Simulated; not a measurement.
**Dielectric response of NaF (110) films**

Wanted: ε of rocksalt NaF (110) by finite fields on slabs, and the band edges against the vacuum where run.

Program: an electronic-structure code. Level of theory: plane-wave DFT, PBEsol, built-in PAW. Results are calculated unless marked as measured.

**1. The structure**

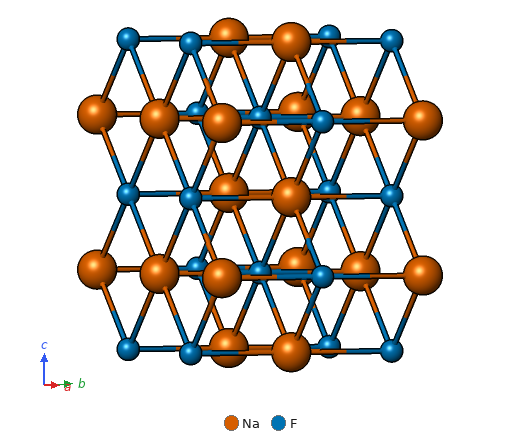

The cell as given, from the side, with the c axis up (sodium orange, fluorine blue). 2×1×1 cells are drawn. Some periodic images of atoms are drawn too.

The cell holds 10 atoms: 5 Na and 5 F. Cell: a = 3.274 Å, b = 4.630 Å, c = 24.548 Å, α = 90.0°, β = 90.0°, γ = 90.0°. It derives from NaF (rocksalt NaF). Vacuum lies along c.

**2. Relaxation, 10 atoms, units 5**

The structure is relaxed first, because levels and dipoles at a surface follow the positions of the outer atoms.

input.yaml

```yaml
crystal:
  lattice:
    - [3.2739044, 0.0, 0.0]
    - [0.0, 4.63, 0.0]
    - [0.0, 0.0, 24.5478087938]
  atoms:
    - { symbol: Na, position: [0.5, 0.5, 0.3666315016] }
    - { symbol: F, position: [0.5, 0.0, 0.3666315016] }
    - { symbol: Na, position: [0.0, 0.0, 0.4333157508] }
    - { symbol: F, position: [0.0, 0.5, 0.4333157508] }
    - { symbol: Na, position: [0.5, 0.5, 0.5] }
    - { symbol: F, position: [0.5, 0.0, 0.5] }
    - { symbol: Na, position: [0.0, 0.0, 0.5666842492] }
    - { symbol: F, position: [0.0, 0.5, 0.5666842492] }
    - { symbol: Na, position: [0.5, 0.5, 0.6333684984] }
    - { symbol: F, position: [0.5, 0.0, 0.6333684984] }
kpoints:
  mp_grid: { grid: [8, 6, 1] }
hamiltonian:
  xc: pbesol
scf:
  occupations: { method: fixed }
  convergence: { dr2_threshold: 1.0e-09 }
efield:
  axis: 3
  dipole_correction: true
  ramp_position: 0.97
  ramp_width: 0.06
relax:
  f_tol: 0.003
  max_steps: 100
output:
  write_potential: true
  write_density: true
  volumetric_format: npy
```

Command:

```sh
dft run input.yaml --threads 4 --pin off --max-ram 12288MiB --backend cpu --events-out ev --progress --plain --runs-dir out
```

Numbers of over 12 decimals in the logs are rounded to 6 here.

Log:

```text
Engine: dft, aarch64-unknown-linux-gnu
Pseudopotentials: kind: paw
Pseudopotential: Na, paw, valence charge 9, recommended cutoff 420 eV (normal), Na.paw
Pseudopotential: F, paw, valence charge 7, recommended cutoff 420 eV (normal), F.paw
Functional definition: PBEsol
  exchange = pbesol_x
  correlation = pbesol_c
Crystal: 10 atoms, lattice volume = 372.100 Å³
Basis set: ecut = 420 eV, 7311 PW (Γ), exchange–correlation on 48×64×360 points (8 copies of the dense FFT grid, shifted against one another)
Bands: 50, of which v1, the nominal top of the filled ones, is band 40 counted from 1 (39 counted from 0)
Symmetry: 4 space group operations
k-points: 20 of 48
Non-local potential: Na, projectors of the file, l = 0: 3, l = 1: 2, l = 2: 1
Non-local potential: F, projectors of the file, l = 0: 2, l = 1: 2, l = 2: 1
PAW form: soft (Blöchl's): semilocal exchange-correlation on the pseudo side does not see the compensation charge
PAW frozen core: Na, regenerated for the run's functional, and the local potential with it (the file was generated under x = pbe(κ = 0.804, μ = 0.219515), c = pbe(β = 0.066725))
PAW frozen core: F, regenerated for the run's functional, and the local potential with it (the file was generated under x = pbe(κ = 0.804, μ = 0.219515), c = pbe(β = 0.066725))
PAW one-centre angular grid: Na, 110 points (default); XC on 64 Gauss nodes
PAW one-centre angular grid: F, 110 points (default); XC on 64 Gauss nodes
Initial density: superposition of atomic densities (neutral atoms: chi_scale 0, normalization atom), corrected by the library's trained network
Initial wavefunctions: pseudopotential atomic-orbital guess
Functional: x = pbesol(κ = 0.804, μ = 0.123457), c = pbesol(β = 0.046)
SCF iter   1: F=—  HF=-11393.340219 eV  |F-HF|=—  |Δ(HF+E_count)|=         —  Δρ=6.63e-3  dr2=9.87e-2  ethr=1.77e-3  p=0.000 e·Å  D=9.70e-15 V/Å  ΔV_dip=-0.00 eV  dr2_dipole=1.98e-12  V_vac-E_F(+/−)=5.83/5.83 eV  ⟨swp⟩=5.0  Hψ=3372  notcnv=0  defer=159
efield: sawtooth ramp at fractional position 0.9700 (set: `efield.ramp_position`, or a place that a band, a saddle search or an elastic batch's reference lends), width 0.0600; the density the first Hamiltonian is built on has a dipole p = 0.000 e·Å; the dipole correction subtracts the counter field D = 9.70e-15 V/Å, which shifts the + side's vacuum level by -0.00 eV against the − side's; the planar-averaged density in the ramp window peaks in size at 5.2e-6 e/Å³
preconditioner: auto → Resta (q_TF=auto, 2.112 Å⁻¹)  ε∞=1.6  [insulator: Δε(μ)=4.633 eV  Ē_g=20.109 eV  n_scr=56 (ndim 8)  ℏωp=16.1 eV  f_vac=0.647  ε∞_Penn≈1.6  vacuum switching on, ρ_ref=2.9e-2 e/Å³]
SCF iter   2: F=—  HF=-11393.316145 eV  |F-HF|=—  |Δ(HF+E_count)|=   2.41e-2  Δρ=2.35e-3  dr2=1.09e-2  ethr=1.23e-4  p=0.000 e·Å  D=5.23e-7 V/Å  ΔV_dip=-0.00 eV  dr2_dipole=1.21e-12  V_vac-E_F(+/−)=6.08/6.08 eV  ⟨swp⟩=2.5  Hψ=1817  notcnv=0  defer=160
density mixer auto → msr1: gapped (density of states about μ 0.00 of a free-electron gas's, 56 screened modes)
SCF iter   3: F=—  HF=-11393.313530 eV  |F-HF|=—  |Δ(HF+E_count)|=   2.62e-3  Δρ=2.98e-4  dr2=2.36e-4  ethr=1.37e-5  p=0.000 e·Å  D=2.64e-7 V/Å  ΔV_dip=-0.00 eV  dr2_dipole=1.53e-13  V_vac-E_F(+/−)=6.00/6.00 eV  ⟨swp⟩=3.1  Hψ=1385  notcnv=0  defer=160
SCF iter   4: F=—  HF=-11393.313915 eV  |F-HF|=—  |Δ(HF+E_count)|=   3.85e-4  Δρ=1.01e-4  dr2=2.58e-5  ethr=2.95e-7  p=0.000 e·Å  D=4.20e-8 V/Å  ΔV_dip=-0.00 eV  dr2_dipole=1.17e-15  V_vac-E_F(+/−)=6.00/6.00 eV  ⟨swp⟩=3.1  Hψ=1586  notcnv=0  defer=160
SCF iter   5: F=—  HF=-11393.313959 eV  |F-HF|=—  |Δ(HF+E_count)|=   4.39e-5  Δρ=6.15e-5  dr2=8.85e-6  ethr=3.22e-8  p=0.000 e·Å  D=3.28e-9 V/Å  ΔV_dip=-0.00 eV  dr2_dipole=6.96e-16  V_vac-E_F(+/−)=5.99/5.99 eV  ⟨swp⟩=2.0  Hψ=1314  notcnv=0  defer=160
SCF iter   6: F=—  HF=-11393.313960 eV  |F-HF|=—  |Δ(HF+E_count)|=   1.38e-6  Δρ=7.09e-6  dr2=8.46e-8  ethr=1.11e-8  p=-0.000 e·Å  D=-1.43e-8 V/Å  ΔV_dip=0.00 eV  dr2_dipole=1.19e-16  V_vac-E_F(+/−)=5.99/5.99 eV  ⟨swp⟩=2.0  Hψ=1314  notcnv=0  defer=160
SCF iter   7: F=—  HF=-11393.314031 eV  |F-HF|=—  |Δ(HF+E_count)|=   7.13e-5  Δρ=2.96e-6  dr2=1.90e-8  ethr=1.06e-10  p=-0.000 e·Å  D=-1.39e-8 V/Å  ΔV_dip=0.00 eV  dr2_dipole=6.63e-16  V_vac-E_F(+/−)=5.99/5.99 eV  ⟨swp⟩=2.1  Hψ=1559  notcnv=0  defer=150
SCF iter   8: F=—  HF=-11393.314031 eV  |F-HF|=—  |Δ(HF+E_count)|=  1.02e-10  Δρ=1.25e-6  dr2=3.33e-9  ethr=2.37e-11  p=-0.000 e·Å  D=-4.46e-9 V/Å  ΔV_dip=0.00 eV  dr2_dipole=9.10e-16  V_vac-E_F(+/−)=5.99/5.99 eV  ⟨swp⟩=2.0  Hψ=1436  notcnv=0  defer=151
SCF iter   9: F=-11393.314031 eV  HF=-11393.314031 eV  |F-HF|=5.09e-11  |Δ(HF+E_count)|=  1.27e-10  Δρ=1.72e-7  dr2=6.72e-11  ethr=1.25e-12  p=-0.000 e·Å  D=-1.19e-8 V/Å  ΔV_dip=0.00 eV  dr2_dipole=5.37e-16  V_vac-E_F(+/−)=5.99/5.99 eV  ⟨swp⟩=7.0  Hψ=4877  notcnv=0
SCF 1 converged in 9 iterations: F = -11393.314031 eV  dr2 = 6.72e-11
  greatest PAW one-centre occupation: 0.999 electrons in one spin orbital (limit 2), on the Na atom at site 2 (counted from 0), in its partial waves of l = 0
relax step   1: F+E_penalty+E_count = -11393.31403142 eV  Δ(F+E_penalty+E_count) = +0.000e0 eV  max|allowed force component| = 3.258e-1 eV/Å  Δτ_max = 0.0000 Å  (9 SCF iters, accepted)
Initial density: handed on by an earlier stage of this run
Initial wavefunctions: those handed on with the density
iter 1 solved again at ethr=2.47e-6 eV; its pass at ethr=3.10e-3 eV (dr2=1.98e-3 eV) is discarded
SCF iter   1: F=—  HF=-11393.342467 eV  |F-HF|=—  |Δ(HF+E_count)|=         —  Δρ=6.10e-4  dr2=1.97e-3  ethr=2.47e-6  p=-0.000 e·Å  D=-1.19e-8 V/Å  ΔV_dip=0.00 eV  dr2_dipole=3.21e-16  V_vac-E_F(+/−)=6.03/6.03 eV  ⟨swp⟩=2.5  Hψ=3215  notcnv=0  defer=158
efield: sawtooth ramp at fractional position 0.9700 (set: `efield.ramp_position`, or a place that a band, a saddle search or an elastic batch's reference lends), width 0.0600; the density the first Hamiltonian is built on has a dipole p = -0.000 e·Å; the dipole correction subtracts the counter field D = -1.19e-8 V/Å, which shifts the + side's vacuum level by +0.00 eV against the − side's; the planar-averaged density in the ramp window peaks in size at 5.6e-7 e/Å³
preconditioner: auto → Resta (q_TF=auto, 2.112 Å⁻¹)  ε∞=1.6  [insulator: Δε(μ)=4.975 eV  Ē_g=20.443 eV  n_scr=56 (ndim 8)  ℏωp=16.1 eV  f_vac=0.649  ε∞_Penn≈1.6  vacuum switching on, ρ_ref=3.0e-2 e/Å³]
[...]
SCF iter   7: F=—  HF=-11393.369465 eV  |F-HF|=—  |Δ(HF+E_count)|=   2.63e-7  Δρ=2.52e-6  dr2=9.09e-9  ethr=2.30e-10  p=0.000 e·Å  D=2.69e-8 V/Å  ΔV_dip=-0.00 eV  dr2_dipole=5.25e-16  V_vac-E_F(+/−)=6.23/6.23 eV  ⟨swp⟩=2.0  Hψ=1228  notcnv=0  defer=154  κ⁻¹=1.5e-6(r=6)
SCF iter   8: F=-11393.369465 eV  HF=-11393.369465 eV  |F-HF|=5.77e-10  |Δ(HF+E_count)|=   4.31e-8  Δρ=5.53e-7  dr2=6.21e-10  ethr=1.25e-12  p=0.000 e·Å  D=1.56e-8 V/Å  ΔV_dip=-0.00 eV  dr2_dipole=1.23e-16  V_vac-E_F(+/−)=6.23/6.23 eV  ⟨swp⟩=7.0  Hψ=5346  notcnv=0
SCF 3 converged in 8 iterations: F = -11393.369465 eV  dr2 = 6.21e-10
  greatest PAW one-centre occupation: 0.999 electrons in one spin orbital (limit 2), on the Na atom at site 6 (counted from 0), in its partial waves of l = 0
relax step   3: F+E_penalty+E_count = -11393.36946543 eV  Δ(F+E_penalty+E_count) = -2.402e-2 eV  max|allowed force component| = 3.436e-2 eV/Å  Δτ_max = 0.0641 Å  (8 SCF iters, accepted)
[...]
relax step   4: F+E_penalty+E_count = -11393.36998103 eV  Δ(F+E_penalty+E_count) = -5.156e-4 eV  max|allowed force component| = 5.741e-3 eV/Å  Δτ_max = 0.0144 Å  (7 SCF iters, accepted)
SCF iter   1: F=—  HF=-11393.369934 eV  |F-HF|=—  |Δ(HF+E_count)|=         —  Δρ=5.77e-5  dr2=3.10e-5  ethr=2.38e-7  p=-0.000 e·Å  D=-1.74e-9 V/Å  ΔV_dip=0.00 eV  dr2_dipole=2.02e-15  V_vac-E_F(+/−)=6.24/6.24 eV  ⟨swp⟩=2.0  Hψ=1660  notcnv=0  defer=160
efield: sawtooth ramp at fractional position 0.9700 (set: `efield.ramp_position`, or a place that a band, a saddle search or an elastic batch's reference lends), width 0.0600; the density the first Hamiltonian is built on has a dipole p = -0.000 e·Å; the dipole correction subtracts the counter field D = -1.74e-9 V/Å, which shifts the + side's vacuum level by +0.00 eV against the − side's; the planar-averaged density in the ramp window peaks in size at 4.8e-6 e/Å³
preconditioner: auto → Resta (q_TF=auto, 2.112 Å⁻¹)  ε∞=1.6  [insulator: Δε(μ)=4.961 eV  Ē_g=20.438 eV  n_scr=56 (ndim 8)  ℏωp=16.1 eV  f_vac=0.652  ε∞_Penn≈1.6  vacuum switching on, ρ_ref=3.0e-2 e/Å³]
SCF iter   2: F=—  HF=-11393.369921 eV  |F-HF|=—  |Δ(HF+E_count)|=   1.29e-5  Δρ=2.14e-5  dr2=3.64e-6  ethr=3.87e-8  p=-0.000 e·Å  D=-1.72e-8 V/Å  ΔV_dip=0.00 eV  dr2_dipole=4.49e-15  V_vac-E_F(+/−)=6.23/6.23 eV  ⟨swp⟩=2.0  Hψ=1460  notcnv=0  defer=84  κ⁻¹=1.0e0(r=1)
density mixer auto → broyden: gapped, where msr1 would fit the directions that read negative (density of states about μ 0.00 of a free-electron gas's, 56 screened modes)
SCF iter   3: F=—  HF=-11393.369992 eV  |F-HF|=—  |Δ(HF+E_count)|=   7.06e-5  Δρ=5.49e-6  dr2=5.62e-8  ethr=4.55e-9  p=-0.000 e·Å  D=-5.04e-8 V/Å  ΔV_dip=0.00 eV  dr2_dipole=1.09e-15  V_vac-E_F(+/−)=6.23/6.23 eV  ⟨swp⟩=2.0  Hψ=1224  notcnv=0  defer=79  κ⁻¹=1.1e-2(r=2)
SCF iter   4: F=—  HF=-11393.369992 eV  |F-HF|=—  |Δ(HF+E_count)|=   4.24e-8  Δρ=2.48e-6  dr2=1.19e-8  ethr=7.02e-11  p=-0.000 e·Å  D=-4.03e-8 V/Å  ΔV_dip=0.00 eV  dr2_dipole=5.86e-15  V_vac-E_F(+/−)=6.23/6.23 eV  ⟨swp⟩=2.0  Hψ=1258  notcnv=0  defer=79  κ⁻¹=1.2e-3(r=3)
SCF iter   5: F=-11393.369992 eV  HF=-11393.369992 eV  |F-HF|=3.46e-10  |Δ(HF+E_count)|=   1.65e-8  Δρ=4.04e-7  dr2=1.97e-10  ethr=1.25e-12  p=0.000 e·Å  D=1.64e-10 V/Å  ΔV_dip=-0.00 eV  dr2_dipole=2.89e-17  V_vac-E_F(+/−)=6.23/6.23 eV  ⟨swp⟩=5.0  Hψ=5352  notcnv=0
SCF 5 converged in 5 iterations: F = -11393.369992 eV  dr2 = 1.97e-10
relax step   5: F+E_penalty+E_count = -11393.36999158 eV  Δ(F+E_penalty+E_count) = -1.055e-5 eV  max|allowed force component| = 8.499e-4 eV/Å  Δτ_max = 0.0015 Å  (5 SCF iters, accepted)
NSCF: frozen V_eff on 20 k-points
the band table was solved once a step of the walk had ended and its energy, with any forces and stress, was formed, with the checks that follow a solve (5488 applications of the Hamiltonian). They found nothing against the state; the energy, forces and stress were not computed again (output.eigenvalues in the input reference)
WARN: The output density's exchange-correlation potential varies sharply where the density is thin. Do not read a vacuum level from v_tot or v_xc, or from such a field of the output density. On a cell that repeats whose density bears no net charge and no dipole along the vacuum's axis use v_es (v_loc + v_h of the components); under efield.dipole_correction with no amplitude use v_es + v_field, which holds any externa [...]
SCF converged after 5 iterations
Stability not checked: this state was not tested for a lower state beside it, because the mixer in use, unlike msr1, does not test its closes by its own steps (another_mixer; see scf.mixing.algorithm and scf.lower_state_search)
Free energy (F): -11393.369992 eV
Harris-Foulkes:  -11393.369992 eV  (|F-HF|=3.46e-10)
Internal energy: -11393.369992 eV  (E = F + TS)
E sigma→0 (E₀):  -11393.369992 eV
Fermi energy:    -3.602035 eV
Dipole field:    D = -0.000000 V/Å  (p = -0.000000 e·Å, saw-weighted, corrected)
Work function:   Φ+ = 6.2329 eV   Φ− = 6.2329 eV
Levels:          The Fermi level and band energies are counted from a zero that moves with the ramp; work functions are not
--- Per-component energies (eV) ---
  E_band       = -1583.966835
  E_kinetic    = 1640.761416
  E_local      = -80094.198361  (includes V_loc(G=0)·N_el)
  E_nonlocal   = 948.936422
  E_hartree    = 38602.225678
  E_xc         = -589.732687
  E_vxc        = -761.229052  (∫ρ·V_xc dr)
  E_paw        = -2234.907489  (= ΣΔE_a)
  E_vpaw       = -522.699919  (= ΣTr[D̂ρ^β])
  E_aug_tail   = 0.009924  (compensation charges beyond the density's cutoff)
  E_efield     = 0.000000  (sawtooth field / dipole correction)
  E_vefield    = 0.000000  (∫n·V_field dr)
  E_ewald      = 30333.049422
  E_core_change = 0.485682  (= ΣΔE_core)
  E_smearing   = -0.000000  (= −TS)
  E_closure    = 0.000000  (closes the sum)
  Σ components = -11393.369992   (vs F -11393.369992, Δ=0.00e0)
--- Forces (eV/Å), atoms counted from 1 ---
  atom   1  Na     0.00000000     0.00000000     0.00084995
  atom   2  F      0.00000000     0.00000000    -0.00077715
  atom   3  Na     0.00000000     0.00000000     0.00032938
  atom   4  F      0.00000000     0.00000000     0.00016444
  atom   5  Na     0.00000000     0.00000000    -0.00000002
  atom   6  F      0.00000000     0.00000000     0.00000004
  atom   7  Na     0.00000000     0.00000000    -0.00032940
  atom   8  F      0.00000000     0.00000000    -0.00016442
  atom   9  Na     0.00000000     0.00000000    -0.00084985
  atom  10  F      0.00000000     0.00000000     0.00077714
  max |Σ_I F_I| component: 1.03e-7 eV/Å
--- Band table (eV; the first three rows and the last of 20) ---
  k-point 0: bands = [... 36 lower, -4.1221, -3.9397, -3.6034, -3.6020, 1.3564, 1.5586, 2.6173, 3.0970, ... 6 higher]
  k-point 1: bands = [... 36 lower, -4.0862, -3.9373, -3.6079, -3.6068, 1.6097, 1.7698, 2.8330, 3.3071, ... 6 higher]
  k-point 2: bands = [... 36 lower, -4.0461, -3.9321, -3.6168, -3.6163, 2.2606, 2.3477, 3.4584, 3.9255, ... 6 higher]
  k-point 19: bands = [... 36 lower, -4.2284, -4.2256, -3.9698, -3.8767, 5.2522, 5.3739, 6.4423, 6.4434, ... 6 higher]
--- Relaxed structure (5 steps of the walk, 5 accepted, 0 SCFs on fresh bases) ---
  F+E_penalty+E_count = -11393.36999158 eV   max|allowed force component| = 8.499e-4 eV/Å
  atoms:
    - { symbol: Na, position: [0.5, 0.5, 0.370920] }
    - { symbol: F, position: [0.5, 0.0, 0.369116] }
    - { symbol: Na, position: [0.0, 0.0, 0.431771] }
    - { symbol: F, position: [0.0, 0.5, 0.432561] }
    - { symbol: Na, position: [0.5, 0.5, 0.500000] }
    - { symbol: F, position: [0.5, 0.0, 0.500000] }
    - { symbol: Na, position: [0.0, 0.0, 0.568229] }
    - { symbol: F, position: [0.0, 0.5, 0.567439] }
    - { symbol: Na, position: [0.5, 0.5, 0.629080] }
    - { symbol: F, position: [0.5, 0.0, 0.630884] }
```

Elapsed: 35 s, on 4 threads of Arm Neoverse V1, shared host; peak memory 0.83 GiB; 2.3 min of CPU time.

Step by step:

```
step  energy less that of the first step (eV)  largest force component (eV/Å)
   1                                   0.0000                          0.3258
   2                                  -0.0314                          0.1742
   3                                  -0.0554                          0.0344
   4                                  -0.0559                          0.0057
   5                                  -0.0560                          0.0008
```

Forces are held to the 4 operations that the run works with; a distortion that breaks them can't arise in this run.

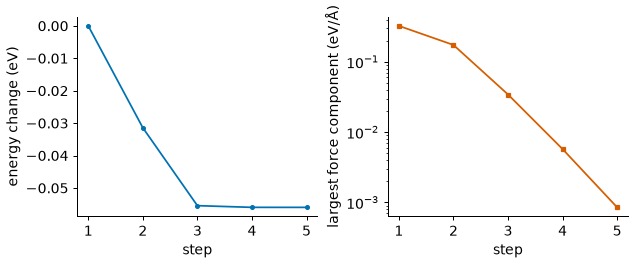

Energy and largest force along the relaxation.

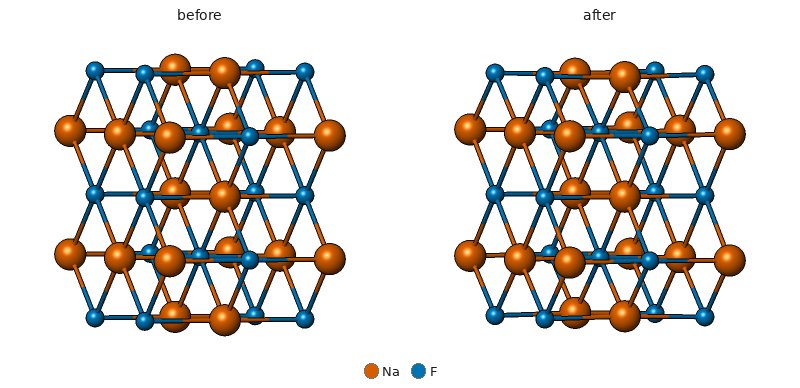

Before and after, at one scale.

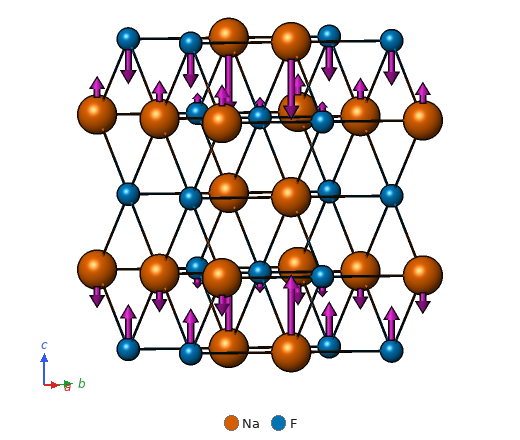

Displacements in the relaxation, exaggerated; the longest in the cell stands for 0.11 Å. 2×1×1 cells are drawn. Some periodic images of atoms are drawn too.

The atoms that moved most (Å):

```
atom     dx     dy      dz  length
 Na9  0.000  0.000  -0.105   0.105
 Na1  0.000  0.000   0.105   0.105
  F2  0.000  0.000   0.061   0.061
 F10  0.000  0.000  -0.061   0.061
 Na7  0.000  0.000   0.038   0.038
 Na3  0.000  0.000  -0.038   0.038
  F4  0.000  0.000  -0.019   0.019
  F8  0.000  0.000   0.019   0.019
```

This step gave:

```yaml
gap_on_the_k_mesh: 4.958 eV
dipole_along_the_normal: -1.06e-8 e·Å
ionisation_energy_upper_face: 6.233 eV
electron_affinity_upper_face: 1.274 eV
```

Running mean over 1.637 Å of the planar mean; the ramp of the sawtooth is left out. The electron's electrostatic potential energy less the highest filled level by z:

```
z (Å)  electron's electrostatic potential energy less the highest filled level (eV)
    4                                                                          6.23
    5                                                                          6.23
    6                                                                          6.23
    7                                                                          6.19
    8                                                                          4.76
    9                                                                         0.581
   10                                                                        -0.183
   11                                                                         0.511
   12                                                                         0.513
   13                                                                         0.614
   14                                                                         0.336
   15                                                                       -0.0426
   16                                                                          1.76
   17                                                                          5.97
   18                                                                          6.22
   19                                                                          6.23
   20                                                                          6.23
   21                                                                          6.23
```

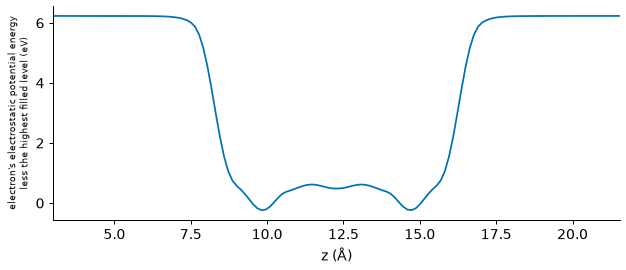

Electron's electrostatic potential energy less the highest filled level against z.

The relaxation took 5 steps and lowered the energy by 0.056 eV; the largest force on the free atoms ends at 8.5e-4 eV/Å.

The gap is 4.96 eV, with the valence edge 6.23 eV and the conduction edge 1.27 eV under the upper vacuum level.

(Part 1 of 5 ends here.)

[Logs are printed without paths, hosts, clocks, repeated set-up lines and the standing remarks that a program may print on its own settings, such as how far it seeks lower states.]

[Hosts, paths, dates, database ids (printed as entryN), source tags and the programs' standing remarks are cut or masked in the printed files.]

[Maps of the electrostatic potential energy from the program leave out the sawtooth potential of an applied field or a dipole correction, so their vacuum need not be flat; planar profiles and work functions include it.]
